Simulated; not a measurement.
# Which metal contacts 1T-PtTe2? The Schottky-Mott estimate

If a metal and one layer of 1T-PtTe2 lined up by their vacuum levels alone, the barrier for electrons would be the work function less the affinity, and that for holes the ionisation energy less the work function. What does that give for common contact metals?

Set-up. Plane waves with PAW datasets (the program's set soft_2), PBE. Layers: cell and atoms relaxed with a dispersion term, band edges read against the vacuum level. Here the gap is 0.67 eV, the ionisation energy 4.67 eV and the affinity 4.00 eV. Metals: relaxed slabs of 7 layers at the tabulated experimental lattice constant, Fermi-Dirac smearing of 0.1 eV, Ni with spin. Labels allow 0.1 eV either way.

What came out:

| metal | work function (eV) | barrier for electrons (eV) | barrier for holes (eV) | by the rule |
| --- | --- | --- | --- | --- |
| Sc(0001) | 3.59 | −0.41 | 1.08 | no barrier for electrons |
| Al(111) | 4.03 | 0.03 | 0.64 | at the conduction edge |
| Hf(0001) | 4.33 | 0.33 | 0.34 | mid-gap |
| Ti(0001) | 4.37 | 0.37 | 0.30 | mid-gap |
| Ag(111) | 4.49 | 0.49 | 0.18 | favours holes |
| Mo(110) | 4.56 | 0.56 | 0.11 | favours holes |
| Cu(111) | 4.82 | 0.82 | −0.15 | no barrier for holes |
| W(110) | 4.84 | 0.84 | −0.17 | no barrier for holes |
| Ru(0001) | 5.01 | 1.01 | −0.34 | no barrier for holes |
| Ni(111) | 5.06 | 1.06 | −0.39 | no barrier for holes |
| Pd(111) | 5.24 | 1.24 | −0.57 | no barrier for holes |
| Au(111) | 5.27 | 1.27 | −0.60 | no barrier for holes |
| Pt(111) | 5.71 | 1.71 | −1.04 | no barrier for holes |

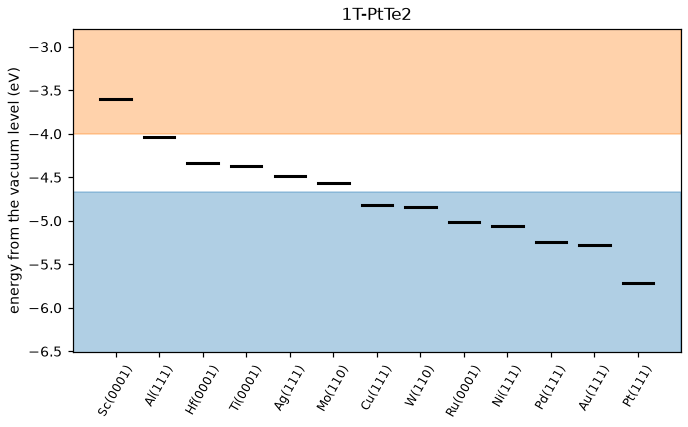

Fermi levels of the metals (black) against the layer's valence band (blue) and conduction band (orange).

**Reading.** By the rule the Fermi level lies over the conduction edge for 1, inside the gap for 5 and under the valence edge for 7 of the 13 metals. The middle of the gap lies 4.33 eV under the vacuum level: metals with a smaller work function favour electrons, those with a larger one holes. Worked for Cu(111): 4.82 − 4.00 = 0.82 eV and 4.67 − 4.82 = −0.15 eV, which add up to the gap, 0.67 eV.

Caveats: This is the limit without any interaction. A real contact lowers the metal's work function by compressing its electron tail, moves charge and can pin the Fermi level, so barriers at bonded contacts depend far less on the metal; van der Waals contacts come nearer to the rule. The layer is built from a prototype, and its stability was not tested. PBE gaps usually lie under quasiparticle gaps, which makes the two barriers together too small, and a missing barrier can be an artefact of that. Spin-orbit coupling is left out; in such layers it splits the valence bands and can move the edges by a tenth of an eV or more. The table is a selection: not every member that was run is listed.

Wall times in the study that this comes from, which may hold more runs than are used here, on shared hosts:

| run | level | formula | atoms | k-mesh | cutoff | hardware | runs | wall time |
| --- | --- | --- | --- | --- | --- | --- | --- | --- |
| cell relaxation | PBE-D3(BJ) | Te2Pt | 3 | 12×12×1 | 420 eV | 2 threads of Intel Xeon Platinum 8559C (Emerald Rapids) | 1 | 33 s |
| SCF, bands and DOS | PBE-D3(BJ) | Te2Pt | 3 | 12×12×1 | 420 eV | 2 threads of Intel Xeon Platinum 8559C (Emerald Rapids) | 1 | 9.8 s |
| SCF and bands | PBE-D3(BJ) | Te2Pt | 3 | 12×12×1 | 420 eV | 2 threads of Intel Xeon Platinum 8559C (Emerald Rapids) | 2 | 9.9 to 10 s each |
| SCF | PBE | Sc | 7 | 14×14×1 | 420 eV to 1350 eV | 2 threads of Intel Xeon 6975P-C (Granite Rapids) | 3 | 40 s to 3.2 min each |
| SCF | LDA | Sc | 7 | 14×14×1 | 420 eV to 1061.2 eV | 2 threads of Intel Xeon 6975P-C (Granite Rapids) | 2 | 42 s to 3.1 min each |
| SCF | PBEsol | Sc | 7 | 14×14×1 | 420 eV | 2 threads of Intel Xeon 6975P-C (Granite Rapids) | 1 | 42 s |
| SCF | RPBE | Sc | 7 | 14×14×1 | 420 eV | 2 threads of Intel Xeon 6975P-C (Granite Rapids) | 1 | 43 s |
| SCF | r2SCAN | Sc | 7 | 14×14×1 | 500 eV | 2 threads of Intel Xeon 6975P-C (Granite Rapids) | 1 | 67 s |
| relaxation of atoms | PBE | Sc | 7 | 14×14×1 | 420 eV | 2 threads of Intel Xeon 6975P-C (Granite Rapids) | 1 | 50 s |
| SCF | PBE | Al | 7 | 16×16×1 | 420 eV to 570 eV | 2 threads of Arm Neoverse V2 | 3 | 8.6 to 12 s each |
| SCF | LDA | Al | 7 | 16×16×1 | 420 eV to 598.7 eV | 2 threads of Arm Neoverse V2 | 2 | 8.1 to 12 s each |
| SCF | PBEsol | Al | 7 | 16×16×1 | 420 eV | 2 threads of Arm Neoverse V2 | 1 | 7.6 s |
| SCF | RPBE | Al | 7 | 16×16×1 | 420 eV | 2 threads of Arm Neoverse V2 | 1 | 7.6 s |
| SCF | r2SCAN | Al | 7 | 16×16×1 | 500 eV | 2 threads of Arm Neoverse V2 | 1 | 16 s |
| relaxation of atoms | PBE | Al | 7 | 16×16×1 | 420 eV | 2 threads of Arm Neoverse V2 | 1 | 13 s |
| SCF | PBE | Hf | 7 | 15×15×1 | 420 eV to 1230 eV | 4 threads of Intel Xeon 6975P-C (Granite Rapids) | 3 | 51 s to 2.9 min each |
| SCF | LDA | Hf | 7 | 15×15×1 | 420 eV to 789.1 eV | 4 threads of Intel Xeon 6975P-C (Granite Rapids) | 2 | 45 to 48 s each |
| SCF | PBEsol | Hf | 7 | 15×15×1 | 420 eV | 4 threads of Intel Xeon 6975P-C (Granite Rapids) | 1 | 49 s |
| SCF | RPBE | Hf | 7 | 15×15×1 | 420 eV | 4 threads of Intel Xeon 6975P-C (Granite Rapids) | 1 | 49 s |
| SCF | r2SCAN | Hf | 7 | 15×15×1 | 500 eV | 4 threads of Intel Xeon 6975P-C (Granite Rapids) | 1 | 85 s |
| relaxation of atoms | PBE | Hf | 7 | 15×15×1 | 420 eV | 4 threads of Intel Xeon 6975P-C (Granite Rapids) | 1 | 2.8 min |
| SCF | PBE, spin-orbit | Hf | 7 | 15×15×1 | 420 eV | 4 threads of Intel Xeon 6975P-C (Granite Rapids) | 1 | 5.3 min |
| SCF | PBE | Ti | 7 | 16×16×1 | 420 eV to 1230 eV | 2 threads of Arm Neoverse N1 | 3 | 63 s to 7.6 min each |
| SCF | LDA | Ti | 7 | 16×16×1 | 420 eV to 1142.9 eV | 2 threads of Arm Neoverse N1 | 2 | 63 s to 6.5 min each |
| SCF | PBEsol | Ti | 7 | 16×16×1 | 420 eV | 2 threads of Arm Neoverse N1 | 1 | 62 s |
| SCF | RPBE | Ti | 7 | 16×16×1 | 420 eV | 2 threads of Arm Neoverse N1 | 1 | 60 s |
| SCF | r2SCAN | Ti | 7 | 16×16×1 | 500 eV | 2 threads of Arm Neoverse N1 | 1 | 2.1 min |
| relaxation of atoms | PBE | Ti | 7 | 16×16×1 | 420 eV | 2 threads of Arm Neoverse N1 | 1 | 3.1 min |
| SCF | PBE | various | 7 | 16×16×1 to 18×18×1 | 420 eV to 1800 eV | 4 threads of Arm Neoverse N1 | 24 | 37 s to 23 min each |
| SCF | LDA | various | 7 | 16×16×1 to 18×18×1 | 420 eV to 1251.7 eV | 4 threads of Arm Neoverse N1 | 16 | 36 s to 5.9 min each |
| SCF | PBEsol | various | 7 | 16×16×1 to 18×18×1 | 420 eV | 4 threads of Arm Neoverse N1 | 8 | 37 s to 1.7 min each |
| SCF | RPBE | various | 7 | 16×16×1 to 18×18×1 | 420 eV | 4 threads of Arm Neoverse N1 | 8 | 36 s to 1.7 min each |
| SCF | r2SCAN | various | 7 | 16×16×1 to 18×18×1 | 500 eV | 4 threads of Arm Neoverse N1 | 8 | 73 s to 3.1 min each |
| relaxation of atoms | PBE | various | 7 | 16×16×1 to 18×18×1 | 420 eV | 4 threads of Arm Neoverse N1 | 8 | 82 s to 4.4 min each |
| SCF | PBE, spin-orbit | various | 7 | 16×16×1 to 17×17×1 | 420 eV | 4 threads of Arm Neoverse N1 | 7 | 4.8 to 13 min each |
| SCF | PBE, spin-polarised | Ni | 7 | 19×19×1 | 420 eV to 1400 eV | 4 threads of Arm Neoverse N1 | 2 | 2.9 to 15 min each |
| SCF | LDA, spin-polarised | Ni | 7 | 19×19×1 | 420 eV to 1333.4 eV | 4 threads of Arm Neoverse N1 | 2 | 3.7 to 14 min each |
| SCF | PBEsol, spin-polarised | Ni | 7 | 19×19×1 | 420 eV | 4 threads of Arm Neoverse N1 | 1 | 2.9 min |
| SCF | RPBE, spin-polarised | Ni | 7 | 19×19×1 | 420 eV | 4 threads of Arm Neoverse N1 | 1 | 2.8 min |
| SCF | r2SCAN, spin-polarised | Ni | 7 | 19×19×1 | 500 eV | 4 threads of Arm Neoverse N1 | 1 | 34 min |
| relaxation of atoms | PBE, spin-polarised | Ni | 7 | 19×19×1 | 420 eV | 4 threads of Arm Neoverse N1 | 1 | 4.9 min |
